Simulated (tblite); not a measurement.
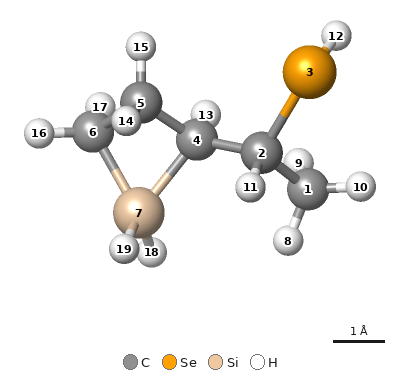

This is the input geometry for a relaxation of C₅H₁₂SeSi. Style: ball-and-stick. Shown at a tilt.

Method: tblite 0.8.0, GFN2-xTB geometry optimisation, gas phase.

```xyz
19

C     1.7407    0.3940   -1.3436
C     1.0402   -0.6375   -0.4696
Se    2.3961   -1.3958    0.6961
C    -0.0650    0.0888    0.2340
C    -0.9266   -0.6938    1.1973
C    -1.9593    0.4352    1.0412
Si   -1.5902    0.4006   -0.7718
H     1.0621    0.5890   -2.1770
H     1.7603    1.3241   -0.7054
H     2.7336    0.0953   -1.6363
H     0.5827   -1.4240   -1.1321
H     3.1732   -0.2650    1.3314
H     0.2918    1.0148    0.7331
H    -1.3592   -1.6310    0.8516
H    -0.5956   -0.6996    2.2525
H    -2.9970    0.1539    1.3033
H    -1.6307    1.3713    1.5444
H    -1.5308    1.6493   -1.4831
H    -2.1364   -0.7604   -1.4733
```

**Predict the outcome.**

After 99 geometry steps the energy has fallen by 130.6 kJ/mol. The largest move after the best rigid fit is that of H17, 1.11 Å. By element the largest moves are H 1.11 Å, C 0.45 Å, Si 0.41 Å, Se 0.18 Å. Some distances before and after: C2–Se3 1.942 → 2.016 Å, C4–Si7 1.853 → 1.926 Å, Se3–H12 1.512 → 1.447 Å, C6–Si7 1.851 → 1.908 Å. Bond angles that change, for instance: C2–Se3–H12 108.6° → 94.5°, C4–C5–C6 86.4° → 100.1°, Se3–C2–H11 111.4° → 102.0°. Among other motions, torsion angles change about C4–Si7 by about 30°, C4–C5 by about 30°, C5–C6 by about 30°.

History of the run:

| step | E − E(0), kJ/mol |
| --- | --- |
| 0 | 0.00 |
| 1 | -34.29 |
| 2 | -54.68 |
| 3 | -73.76 |
| 4 | -82.55 |
| 5 | -88.49 |
| 6 | -92.20 |
| 7 | -95.20 |
| 8 | -97.40 |
| 9 | -98.88 |
| 10 | -99.88 |
| 15 | -107.62 |
| 19 | -113.60 |
| 24 | -122.88 |
| 29 | -126.45 |
| 33 | -127.68 |
| 38 | -128.47 |
| 43 | -128.98 |
| 47 | -129.34 |
| 52 | -129.74 |
| 57 | -130.09 |
| 62 | -130.33 |
| 66 | -130.40 |
| 71 | -130.44 |
| 76 | -130.46 |
| 80 | -130.47 |
| 85 | -130.51 |
| 90 | -130.54 |
| 94 | -130.56 |
| 99 | -130.58 |

Final geometry:

```xyz
19

C     1.7708    0.1415   -1.5295
C     1.0339   -0.5966   -0.4285
Se    2.3613   -1.3866    0.8676
C     0.0303    0.2690    0.2877
C    -0.8295   -0.4417    1.3529
C    -2.2287    0.0774    0.9632
Si   -1.5556    0.7951   -0.6713
H     1.0581    0.4862   -2.2780
H     2.2925    1.0088   -1.1272
H     2.4990   -0.5070   -2.0121
H     0.5493   -1.4919   -0.8317
H     2.8736   -0.1055    1.3020
H     0.5505    1.1279    0.7215
H    -0.7629   -1.5235    1.2347
H    -0.5406   -0.2005    2.3753
H    -2.9855   -0.7014    0.9063
H    -2.5914    0.8286    1.6623
H    -1.7018    2.2252   -0.9319
H    -1.8333    0.0042   -1.8705
```

After the run, drawn alike:

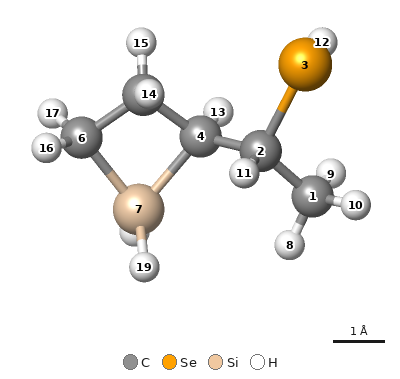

Run time: the GFN2-xTB geometry optimisation behind this (19 atoms in its input) took 1.3 s of wall time on one thread of Arm Neoverse N1, with a peak memory of 0.18 GiB. The host was shared with other jobs, which can slow a run.
